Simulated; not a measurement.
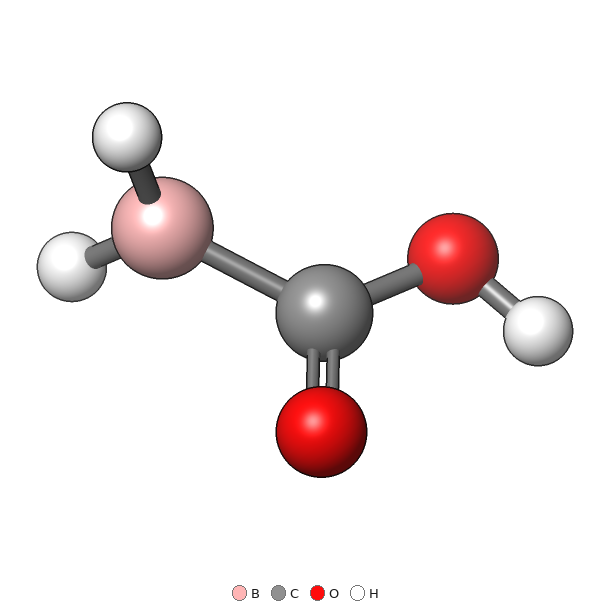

Starting geometry of the run.

Input:

```yaml
crystal:
  periodic: [false, false, false]
  atoms:
    - {symbol: B, position_ang: [-0.603139, 0.935760, -0.186704]}
    - {symbol: C, position_ang: [0.108681, -0.431057, 0.050295]}
    - {symbol: O, position_ang: [-0.646485, -1.377605, 0.045386]}
    - {symbol: O, position_ang: [1.422185, -0.536672, 0.239135]}
    - {symbol: H, position_ang: [-0.783699, 1.304326, -1.304306]}
    - {symbol: H, position_ang: [-1.060367, 1.515845, 0.747077]}
    - {symbol: H, position_ang: [1.623924, -1.478698, 0.363418]}
basis:
  gaussian: {orbitals: "6-31G*"}
hamiltonian: {xc: {name: PBE}, dispersion: d3bjatm}
md: {timestep: 1 fs, n_steps: 30, ensemble: nvt_langevin, temperature: 1500, initial_velocities: maxwell_boltzmann, friction: 0.01, seed: 634}
```

It was started with:

```sh
dft run in.yaml --threads 2 --pin off --events-out ev --progress --plain --max-ram 4352MiB
```

What the program printed (its end):

```
mean field -5848.30184364 eV, -214.9211286323 hartree, gradient 1.3e-5 eV, S^2 0.000000; 1 other end points of the search recorded, 0 dependent functions left out
the calculation of the forces begins
reference -5848.30186411 eV, -214.9211293846 hartree; 15, 15 occupied and 51, 51 virtual orbitals, 710 factors
md step    30: t =    30.00 fs  T =   939.8 K  F+E_penalty+E_count = -5848.39565973 eV  E_kin = 0.850361 eV  (29 SCF iters, 3 dispersion substeps)
Total energy: -5848.39568020 eV, -214.9245770625 hartree
Atom 0 at    -0.669051     0.863842    -0.504948 Å, force     1.108144    -1.599526     1.559446 eV/Å
Atom 1 at     0.226404    -0.416113     0.015865 Å, force    -2.573317     0.341843    -0.092724 eV/Å
Atom 2 at    -0.754908    -1.259557     0.069789 Å, force     3.073326     1.787187     0.113530 eV/Å
Atom 3 at     1.539219    -0.575216     0.393199 Å, force    -1.923165    -1.539068     0.509362 eV/Å
Atom 4 at    -0.849002     0.941116    -1.638753 Å, force    -0.125048     0.072528    -1.385420 eV/Å
Atom 5 at    -1.306367     1.571616     0.239985 Å, force     0.326174    -0.228690     0.162900 eV/Å
Atom 6 at     1.563620    -1.482467     0.882192 Å, force     0.113886     1.165725    -0.867093 eV/Å
Dipole moment:     0.330020    -0.084299     0.163020 e Å
```

The run converged.

Run time: the run behind this (7 atoms in its input) needed 23 s (wall time) on 2 threads of Arm Neoverse V1. The host was shared, and the program was a development build.
